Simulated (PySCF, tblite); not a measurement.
# C₃H₃NO: protonation, NMR shifts, electronic excitations, part 3 of 4

tblite 0.8.0 and PySCF 2.14.0. Atoms count from 0.

### 18 NMR shifts: GIAO PBE0/pcSseg-1

What the job is given:

```
{"job": {"kind": "nmr", "xc": "PBE0", "basis": "pcSseg-1", "pop": false}, "charge": 0, "multiplicity": 1}
C      0.002322     0.752460    -0.238375
C      1.085044    -0.113746     0.075280
N      0.669459    -1.302355     0.426337
O     -0.689042    -1.256854     0.355428
C     -1.081867    -0.045504    -0.036251
H      0.028843     1.789954    -0.558672
H      2.155252     0.091566     0.056123
H     -2.155664     0.104939    -0.127542
```

With the program's defaults for keys left out, this is: GIAO PBE0/pcSseg-1 NMR shielding, non-relativistic, gas phase.

Log:

```text
coarse grid: 7272 points
cycle   1  E = -245.6666939778  dE =  9.605e-01  |g| = 3.564e-01  |ddm| = 2.684e+00
cycle   2  E = -245.6613046076  dE =  5.389e-03  |g| = 4.118e-01  |ddm| = 4.982e-01
cycle   3  E = -245.6909267196  dE = -2.962e-02  |g| = 1.049e-01  |ddm| = 2.619e-01
cycle   4  E = -245.6925346319  dE = -1.608e-03  |g| = 3.928e-02  |ddm| = 7.192e-02
cycle   5  E = -245.6928834529  dE = -3.488e-04  |g| = 8.965e-03  |ddm| = 3.552e-02
cycle   6  E = -245.6929016656  dE = -1.821e-05  |g| = 3.031e-03  |ddm| = 8.691e-03
cycle   7  E = -245.6929035633  dE = -1.898e-06  |g| = 6.912e-04  |ddm| = 2.300e-03
final grid: 71944 points
cycle   8  E = -245.7313172919  dE = -7.420e-06  |g| = 1.081e-02  |ddm| = 1.879e-02
cycle   9  E = -245.7312706816  dE =  4.661e-05  |g| = 1.943e-02  |ddm| = 1.583e-02
cycle  10  E = -245.7313377734  dE = -6.709e-05  |g| = 1.718e-03  |ddm| = 1.083e-02
cycle  11  E = -245.7313384715  dE = -6.981e-07  |g| = 2.806e-04  |ddm| = 1.457e-03
cycle  12  E = -245.7313384855  dE = -1.400e-08  |g| = 1.422e-04  |ddm| = 2.747e-04
cycle  13  E = -245.7313384898  dE = -4.331e-09  |g| = 4.293e-05  |ddm| = 1.181e-04
cycle  14  E = -245.7313384902  dE = -3.847e-10  |g| = 1.620e-05  |ddm| = 4.283e-05
converged SCF energy = -245.7313384902

GIAO shielding tensors (ppm)
atom      isotropic    diamagn.    paramagn.     s11        s22        s33       span
  0 C       76.492     255.242    -178.750     -3.594     77.452    155.618    159.212
  1 C       31.821     251.246    -219.425    -77.002     40.976    131.488    208.491
  2 N     -157.154     318.838    -475.991   -395.535   -146.782     70.856    466.391
  3 O      -79.619     395.219    -474.839   -206.295   -185.109    152.546    358.841
  4 C       21.949     253.198    -231.250    -68.726     18.808    115.764    184.490
  5 H       24.858      30.473      -5.615     23.066     25.023     26.484      3.418
  6 H       23.101      29.080      -5.979     21.775     22.498     25.028      3.254
  7 H       22.834      29.326      -6.492     21.160     22.735     24.606      3.446
```

Run time: 4.6 s. Hardware: 1 thread of Arm Neoverse V2, shared host.

The references, computed at this level on geometries of the same kind, shield at (ppm): ¹H TMS 31.27, ¹³C TMS 184.4, ¹⁵N NH3 265.7, ¹⁷O H2O 334.6. Their shielding less the atom's gives the shift. The references are single molecules in the gas phase, so shifts against H2O, NH3, PH3, H3PO4 or CFCl3 are not on the usual liquid scales and can be off by tens of ppm.

```
atoms                                         environment  σ (ppm)  δ (ppm)  δ scaled to CDCl3
   C4                 aromatic CH next to the ring oxygen     21.9    162.5              157.2
   C1                 aromatic CH next to a ring nitrogen     31.8    152.6              147.7
   C0                                         aromatic CH     76.5    107.9              104.3
   H7  hydrogen on an aromatic CH next to the ring oxygen    22.83     8.43               8.21
   H6  hydrogen on an aromatic CH next to a ring nitrogen    23.10     8.17               7.96
   H5                          hydrogen on an aromatic CH    24.86     6.41               6.29
   N2                  pyridine-type nitrogen of an azole   -157.2    422.8                  –
   O3                                aromatic ring oxygen    -79.6    414.2                  –
```

The scaled column applies a straight-line fit of computed shieldings to shifts measured in CDCl3 (root-mean-square error 0.21 ppm for H, 2.0 ppm for C).

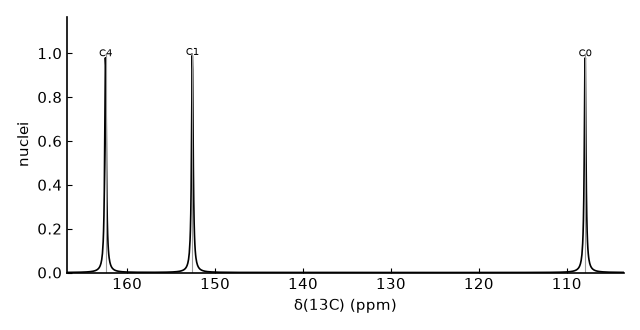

¹³C lines at the computed shifts, without couplings. Lines are broadened to a width of 0.22 ppm (Lorentzian).

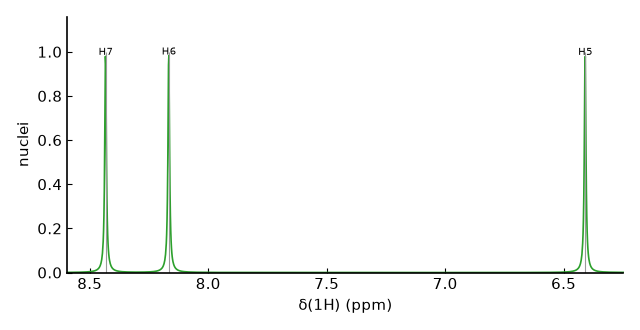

¹H lines at the computed shifts, without couplings. Lines are broadened to a width of 0.01 ppm (Lorentzian).

Ring of atoms C0, C1, N2, O3, C4: NICS(0) -12.7, NICS(1) -11.7, NICS(1)zz -29.9 ppm (means of both faces).

### 19 Electronic excitations: TDDFT B3LYP/def2-SVPD

The job, as its differences from that of step 18:

```diff
@@ -1,2 +1,2 @@
-{"job": {"kind": "nmr", "xc": "PBE0", "basis": "pcSseg-1", "pop": false}, "charge": 0, "multiplicity": 1}
+{"job": {"kind": "uv", "xc": "B3LYP", "basis": "def2-SVPD", "nstates": 6, "ntriplets": 0}, "charge": 0, "multiplicity": 1}
 C      0.002322     0.752460    -0.238375
```

With the program's defaults for keys left out, this is: TDDFT B3LYP/def2-SVPD, vertical, gas phase, core orbitals frozen in the response.

Log:

```text
coarse grid: 7272 points
cycle   1  E = -245.7892113940  dE =  8.866e-01  |g| = 3.675e-01  |ddm| = 4.348e+00
cycle   2  E = -245.7709864613  dE =  1.822e-02  |g| = 4.931e-01  |ddm| = 1.079e+00
cycle   3  E = -245.8161774170  dE = -4.519e-02  |g| = 1.175e-01  |ddm| = 5.021e-01
cycle   4  E = -245.8182425910  dE = -2.065e-03  |g| = 5.027e-02  |ddm| = 1.479e-01
cycle   5  E = -245.8188506999  dE = -6.081e-04  |g| = 9.781e-03  |ddm| = 7.438e-02
cycle   6  E = -245.8188717878  dE = -2.109e-05  |g| = 4.022e-03  |ddm| = 1.800e-02
cycle   7  E = -245.8188752476  dE = -3.460e-06  |g| = 1.011e-03  |ddm| = 5.231e-03
final grid: 71944 points
cycle   8  E = -245.8662273147  dE = -2.061e-05  |g| = 4.799e-03  |ddm| = 6.310e-02
cycle   9  E = -245.8662157926  dE =  1.152e-05  |g| = 8.986e-03  |ddm| = 1.352e-02
cycle  10  E = -245.8662321336  dE = -1.634e-05  |g| = 1.048e-03  |ddm| = 8.475e-03
cycle  11  E = -245.8662324048  dE = -2.712e-07  |g| = 1.288e-04  |ddm| = 1.397e-03
cycle  12  E = -245.8662324072  dE = -2.405e-09  |g| = 8.892e-05  |ddm| = 3.116e-04
cycle  13  E = -245.8662324091  dE = -1.986e-09  |g| = 1.422e-05  |ddm| = 1.268e-04
cycle  14  E = -245.8662324092  dE = -3.536e-11  |g| = 8.274e-06  |ddm| = 3.030e-05
converged SCF energy = -245.8662324092

Static polarisability (au): isotropic 42.292, principal 28.945 46.648 51.284

Singlet excitations
state   eV       nm        f      main configurations
  1   6.3666    194.7   0.00475   H-1->L 0.99
  2   6.5559    189.1   0.10810   H->L 0.85
  3   7.1135    174.3   0.02959   H-2->L 0.64, H->L+2 0.23, H->L 0.10
  4   7.2851    170.2   0.01612   H->L+1 0.99
  5   7.9259    156.4   0.00233   H->L+3 0.97
  6   8.1845    151.5   0.00218   H-1->L+2 0.97
```

Wall time 8 s (1 thread of Arm Neoverse V2, shared host); peak memory 0.54 GiB.

Frontier orbitals and where they lie:

```
orbital      eV                      atoms
 HOMO−3  -11.11   O3 57 %, C0 10 %, C4 9 %
 HOMO−2   -8.63  C1 31 %, O3 29 %, C0 16 %
 HOMO−1   -8.62  N2 65 %, O3 13 %, C1 12 %
   HOMO   -7.71  C4 28 %, N2 26 %, C0 26 %
   LUMO   -0.85  C4 24 %, N2 23 %, O3 18 %
 LUMO+1    0.58  C4 22 %, C0 22 %, H5 14 %
 LUMO+2    0.90  C0 29 %, C1 26 %, C4 13 %
```

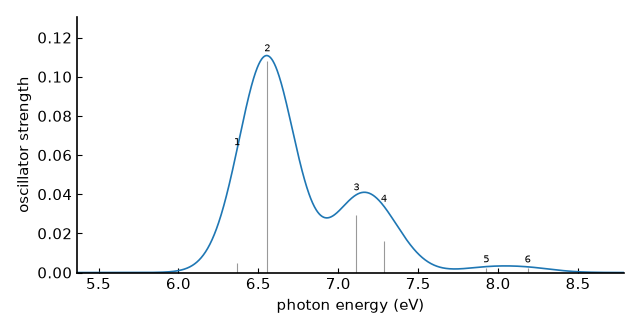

Absorption spectrum from the 6 singlet states computed; above the last one it falls off for lack of states. Lines are broadened to a width of 0.40 eV (Gaussian).

Ground-state properties from the same run:

```
           property  computed
  dipole moment (D)      3.01
polarisability (Å³)      6.27
 HOMO–LUMO gap (eV)      6.86
      −ε(HOMO) (eV)      7.71
```

### 20 NMR shifts (C₃H₄NO+, c1c[nH+]oc1): GIAO PBE0/pcSseg-1

What the job is given:

```
{"job": {"kind": "nmr", "xc": "PBE0", "basis": "pcSseg-1", "pop": false}, "charge": 1, "multiplicity": 1}
C      0.000335     0.751606    -0.327227
C      1.069914     0.001206     0.182328
N      0.564606    -1.102528     0.698359
O     -0.759888    -1.135062     0.565721
C     -1.106721    -0.012742    -0.055467
H      0.043387     1.718921    -0.823518
H      2.143610     0.196716     0.200979
H     -2.174831     0.109105    -0.238610
H      0.980480    -1.910937     1.163329
```

Level: GIAO PBE0/pcSseg-1 NMR shielding, non-relativistic, gas phase.

Log:

```text
coarse grid: 7888 points
cycle   1  E = -245.9793740572  dE =  1.399e+00  |g| = 4.664e-01  |ddm| = 2.737e+00
cycle   2  E = -245.9280527933  dE =  5.132e-02  |g| = 7.047e-01  |ddm| = 7.656e-01
cycle   3  E = -246.0264958181  dE = -9.844e-02  |g| = 8.217e-02  |ddm| = 4.315e-01
cycle   4  E = -246.0273414405  dE = -8.456e-04  |g| = 5.063e-02  |ddm| = 8.565e-02
cycle   5  E = -246.0279579134  dE = -6.165e-04  |g| = 8.566e-03  |ddm| = 4.071e-02
cycle   6  E = -246.0279723804  dE = -1.447e-05  |g| = 3.940e-03  |ddm| = 8.678e-03
cycle   7  E = -246.0279754933  dE = -3.113e-06  |g| = 1.564e-03  |ddm| = 3.226e-03
final grid: 77312 points
cycle   8  E = -246.0648920385  dE = -1.528e-05  |g| = 8.602e-03  |ddm| = 1.989e-02
cycle   9  E = -246.0648716730  dE =  2.037e-05  |g| = 1.386e-02  |ddm| = 1.140e-02
cycle  10  E = -246.0649054010  dE = -3.373e-05  |g| = 1.702e-03  |ddm| = 7.416e-03
cycle  11  E = -246.0649060416  dE = -6.406e-07  |g| = 2.615e-04  |ddm| = 1.306e-03
cycle  12  E = -246.0649060544  dE = -1.284e-08  |g| = 1.320e-04  |ddm| = 2.636e-04
cycle  13  E = -246.0649060584  dE = -3.941e-09  |g| = 2.663e-05  |ddm| = 9.643e-05
cycle  14  E = -246.0649060585  dE = -9.169e-11  |g| = 2.007e-05  |ddm| = 3.120e-05
converged SCF energy = -246.0649060585

GIAO shielding tensors (ppm)
atom      isotropic    diamagn.    paramagn.     s11        s22        s33       span
  0 C       67.231     255.075    -187.844     -2.845     46.847    157.691    160.535
  1 C       30.194     250.083    -219.889    -51.652     -4.288    146.522    198.173
  2 N       10.961     320.628    -309.668    -90.523     29.601     93.803    184.326
  3 O      -36.452     390.752    -427.204   -165.476    -93.477    149.596    315.072
  4 C       11.403     252.700    -241.296    -85.712      5.885    114.037    199.749
  5 H       23.487      28.146      -4.659     20.713     24.307     25.442      4.729
  6 H       22.097      26.833      -4.736     19.768     22.971     23.552      3.784
  7 H       21.986      26.954      -4.967     19.177     23.068     23.714      4.537
  8 H       19.875      27.944      -8.068     14.808     20.915     23.903      9.096
```

Wall time 5.3 s (1 thread of Arm Neoverse V2, shared host); peak memory 0.51 GiB.

Shifts follow as δ = σ(reference) − σ, with reference shieldings (ppm) from runs at the same level and on the same kind of geometry: ¹H TMS 31.27, ¹³C TMS 184.4, ¹⁵N NH3 265.7, ¹⁷O H2O 334.6. The references are single molecules in the gas phase, so shifts against H2O, NH3, PH3, H3PO4 or CFCl3 are not on the usual liquid scales and can be off by tens of ppm.

```
atoms                            environment  σ (ppm)  δ (ppm)
   C4               carbon bonded to C, O, H     11.4    173.0
   C1               carbon bonded to C, N, H     30.2    154.2
   C0                carbon bonded to 2 C, H     67.2    117.2
   H8  hydrogen on a nitrogen bonded to C, O    19.88    11.39
   H7    hydrogen on a carbon bonded to C, O    21.99     9.28
   H6    hydrogen on a carbon bonded to C, N    22.10     9.17
   H5     hydrogen on a carbon bonded to 2 C    23.49     7.78
   N2             nitrogen bonded to C, O, H     11.0    254.7
   O3                  oxygen bonded to C, N    -36.5    371.0
```

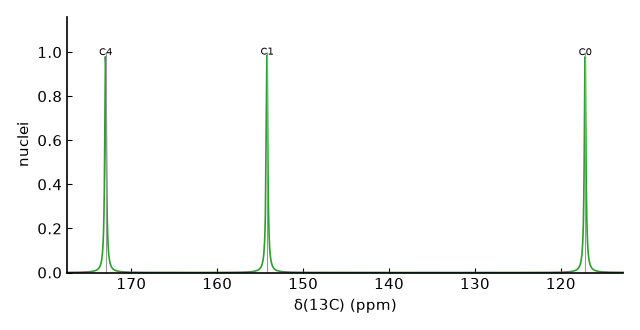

¹³C lines at the computed shifts, without couplings. Lines are broadened to a width of 0.22 ppm (Lorentzian).

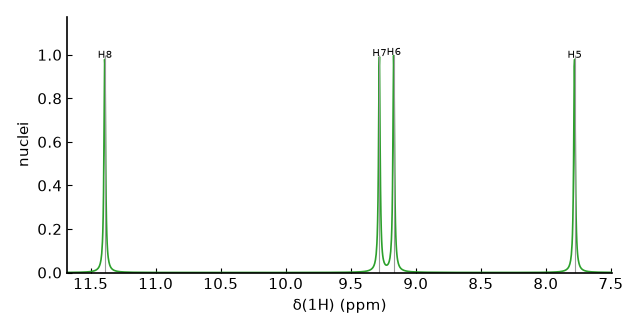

¹H lines at the computed shifts, without couplings. Lines are broadened to a width of 0.01 ppm (Lorentzian).

Ring of atoms C0, C1, N2, O3, C4: NICS(0) -13.8, NICS(1) -11.0, NICS(1)zz -28.3 ppm (means of both faces).

### 21 Electronic excitations (C3H4NO+, c1c[nH+]oc1): TDDFT B3LYP/def2-SVPD

The job, as its differences from that of step 20:

```diff
@@ -1,2 +1,2 @@
-{"job": {"kind": "nmr", "xc": "PBE0", "basis": "pcSseg-1", "pop": false}, "charge": 1, "multiplicity": 1}
+{"job": {"kind": "uv", "xc": "B3LYP", "basis": "def2-SVPD", "nstates": 6, "ntriplets": 0}, "charge": 1, "multiplicity": 1}
 C      0.000335     0.751606    -0.327227
```

With the program's defaults for keys left out, this is: TDDFT B3LYP/def2-SVPD, vertical, gas phase, core orbitals frozen in the response.

Log:

```text
coarse grid: 7888 points
cycle   1  E = -246.1104242724  dE =  1.309e+00  |g| = 4.579e-01  |ddm| = 5.052e+00
cycle   2  E = -246.0420033259  dE =  6.842e-02  |g| = 7.435e-01  |ddm| = 1.388e+00
cycle   3  E = -246.1560200931  dE = -1.140e-01  |g| = 9.129e-02  |ddm| = 8.141e-01
cycle   4  E = -246.1570546377  dE = -1.035e-03  |g| = 5.843e-02  |ddm| = 1.922e-01
cycle   5  E = -246.1579239549  dE = -8.693e-04  |g| = 9.711e-03  |ddm| = 8.880e-02
cycle   6  E = -246.1579388627  dE = -1.491e-05  |g| = 6.110e-03  |ddm| = 2.099e-02
cycle   7  E = -246.1579466531  dE = -7.790e-06  |g| = 1.402e-03  |ddm| = 7.077e-03
final grid: 77312 points
cycle   8  E = -246.2036725960  dE = -2.462e-05  |g| = 4.627e-03  |ddm| = 7.845e-02
cycle   9  E = -246.2036675198  dE =  5.076e-06  |g| = 6.857e-03  |ddm| = 1.415e-02
cycle  10  E = -246.2036773722  dE = -9.852e-06  |g| = 1.280e-03  |ddm| = 8.050e-03
cycle  11  E = -246.2036777713  dE = -3.991e-07  |g| = 1.692e-04  |ddm| = 1.737e-03
cycle  12  E = -246.2036777767  dE = -5.363e-09  |g| = 8.553e-05  |ddm| = 3.674e-04
cycle  13  E = -246.2036777781  dE = -1.411e-09  |g| = 2.097e-05  |ddm| = 9.547e-05
cycle  14  E = -246.2036777781  dE = -6.185e-11  |g| = 1.035e-05  |ddm| = 3.252e-05
converged SCF energy = -246.2036777781

Static polarisability (au): isotropic 37.864, principal 24.433 42.095 47.065

Singlet excitations
state   eV       nm        f      main configurations
  1   6.2383    198.7   0.13881   H->L 0.95
  2   7.7219    160.6   0.05543   H-1->L 0.85, H->L+1 0.11
  3   8.4091    147.4   0.00174   H-2->L 0.98
  4   8.6919    142.6   0.00080   H->L+2 0.95
  5   8.8786    139.6   0.00001   H-3->L 0.58, H->L+3 0.37
  6   8.9008    139.3   0.00306   H->L+3 0.56, H-3->L 0.39
```

It took 9.4 s on 1 thread of Arm Neoverse V2, shared host; peak memory 0.55 GiB.

The orbitals next to the gap, with their largest atomic shares:

```
orbital      eV                      atoms
 HOMO−3  -18.05  C0 29 %, C1 22 %, O3 13 %
 HOMO−2  -17.59  O3 32 %, C4 22 %, C0 22 %
 HOMO−1  -15.51  O3 32 %, N2 29 %, C1 24 %
   HOMO  -14.16  C0 36 %, C4 25 %, N2 16 %
   LUMO   -7.61  C1 26 %, C4 23 %, N2 20 %
 LUMO+1   -5.07  C0 37 %, C4 21 %, C1 20 %
 LUMO+2   -4.46  H8 38 %, N2 17 %, C1 13 %
```

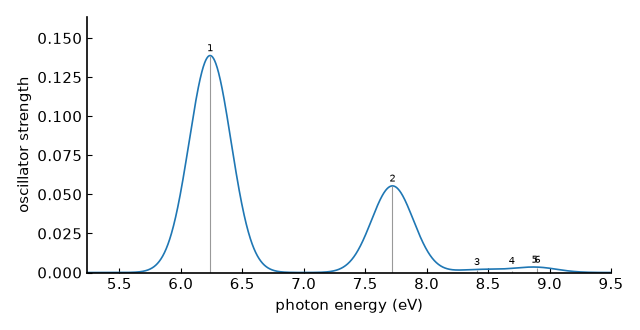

Absorption spectrum from the 6 singlet states computed; above the last one it falls off for lack of states. Lines are broadened to a width of 0.40 eV (Gaussian).

Ground-state properties from the same run:

```
           property  computed
polarisability (Å³)      5.61
 HOMO–LUMO gap (eV)      6.55
      −ε(HOMO) (eV)     14.16
```

### 22 NMR shifts (C₃H₄NO+, c1cn[oH+]c1): GIAO PBE0/pcSseg-1

What the job is given:

```
{"job": {"kind": "nmr", "xc": "PBE0", "basis": "pcSseg-1", "pop": false}, "charge": 1, "multiplicity": 1}
C     -0.309078     0.115864    -0.872106
C      0.797036    -0.750089    -0.538541
N      0.850059    -1.107349     0.699166
O     -0.335361    -0.470146     1.231899
C     -0.988133     0.303809     0.267670
H     -0.543631     0.530872    -1.851417
H      1.579930    -1.126094    -1.203844
H     -1.877895     0.843796     0.592306
H     -0.360496    -0.346340     2.206592
```

Method: GIAO PBE0/pcSseg-1 NMR shielding, non-relativistic, gas phase.

Log:

```text
coarse grid: 7888 points
cycle   1  E = -245.9178889067  dE =  1.254e+00  |g| = 3.660e-01  |ddm| = 2.730e+00
cycle   2  E = -245.8879569433  dE =  2.993e-02  |g| = 5.146e-01  |ddm| = 7.273e-01
cycle   3  E = -245.9501357481  dE = -6.218e-02  |g| = 1.198e-01  |ddm| = 4.282e-01
cycle   4  E = -245.9530021988  dE = -2.866e-03  |g| = 3.140e-02  |ddm| = 8.373e-02
cycle   5  E = -245.9531852661  dE = -1.831e-04  |g| = 1.027e-02  |ddm| = 2.417e-02
cycle   6  E = -245.9532046878  dE = -1.942e-05  |g| = 2.791e-03  |ddm| = 7.107e-03
cycle   7  E = -245.9532062325  dE = -1.545e-06  |g| = 7.001e-04  |ddm| = 2.259e-03
final grid: 77312 points
cycle   8  E = -245.9906202490  dE = -1.586e-05  |g| = 9.221e-03  |ddm| = 2.054e-02
cycle   9  E = -245.9905992879  dE =  2.096e-05  |g| = 1.445e-02  |ddm| = 1.180e-02
cycle  10  E = -245.9906355272  dE = -3.624e-05  |g| = 1.702e-03  |ddm| = 7.334e-03
cycle  11  E = -245.9906361741  dE = -6.469e-07  |g| = 3.235e-04  |ddm| = 1.339e-03
cycle  12  E = -245.9906361967  dE = -2.260e-08  |g| = 1.360e-04  |ddm| = 3.288e-04
cycle  13  E = -245.9906362012  dE = -4.580e-09  |g| = 1.506e-05  |ddm| = 1.055e-04
cycle  14  E = -245.9906362013  dE = -3.882e-11  |g| = 7.348e-06  |ddm| = 1.490e-05
converged SCF energy = -245.9906362013

GIAO shielding tensors (ppm)
atom      isotropic    diamagn.    paramagn.     s11        s22        s33       span
  0 C       66.836     254.806    -187.970    -23.650     74.000    150.159    173.809
  1 C       22.192     250.713    -228.521    -91.692     25.560    132.708    224.400
  2 N     -187.749     314.934    -502.682   -348.956   -137.646    -76.644    272.312
  3 O       71.415     398.865    -327.450    -23.580     87.109    150.716    174.296
  4 C       21.405     253.657    -232.252    -67.844     24.500    107.557    175.401
  5 H       23.632      27.882      -4.250     21.041     23.571     26.284      5.242
  6 H       21.712      26.187      -4.475     20.359     21.393     23.384      3.025
  7 H       22.240      27.196      -4.955     19.783     22.630     24.308      4.525
  8 H       19.397      28.525      -9.128     11.736     18.231     28.225     16.489
```

It took 5.4 s on 1 thread of Arm Neoverse V2, shared host; peak memory 0.52 GiB.

Shifts follow as δ = σ(reference) − σ, with reference shieldings (ppm) from runs at the same level and on the same kind of geometry: ¹H TMS 31.27, ¹³C TMS 184.4, ¹⁵N NH3 265.7, ¹⁷O H2O 334.6. The references are single molecules in the gas phase, so shifts against H2O, NH3, PH3, H3PO4 or CFCl3 are not on the usual liquid scales and can be off by tens of ppm.

```
atoms                           environment  σ (ppm)  δ (ppm)
   C4              carbon bonded to C, O, H     21.4    163.0
   C1              carbon bonded to C, N, H     22.2    162.2
   C0               carbon bonded to 2 C, H     66.8    117.6
   H8  hydrogen on an oxygen bonded to C, N    19.40    11.87
   H6   hydrogen on a carbon bonded to C, N    21.71     9.55
   H7   hydrogen on a carbon bonded to C, O    22.24     9.03
   H5    hydrogen on a carbon bonded to 2 C    23.63     7.64
   N2               nitrogen bonded to C, O   -187.7    453.4
   O3              oxygen bonded to C, N, H     71.4    263.1
```

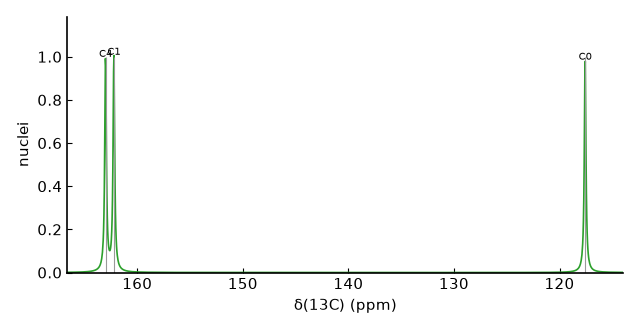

¹³C lines at the computed shifts, without couplings. Lines are broadened to a width of 0.18 ppm (Lorentzian).

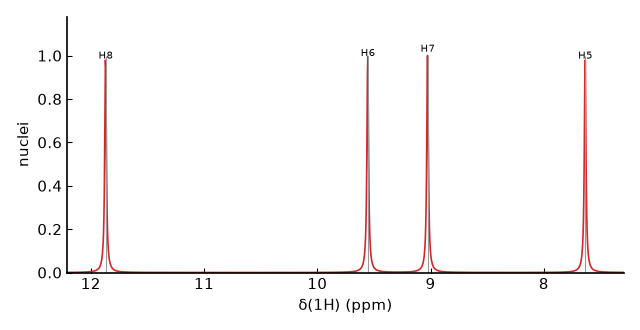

¹H lines at the computed shifts, without couplings. Lines are broadened to a width of 0.02 ppm (Lorentzian).

Ring of atoms C0, C1, N2, O3, C4: NICS(0) -12.3, NICS(1) -9.2, NICS(1)zz -22.2 ppm (means of both faces).

[end of part 3 of 4]
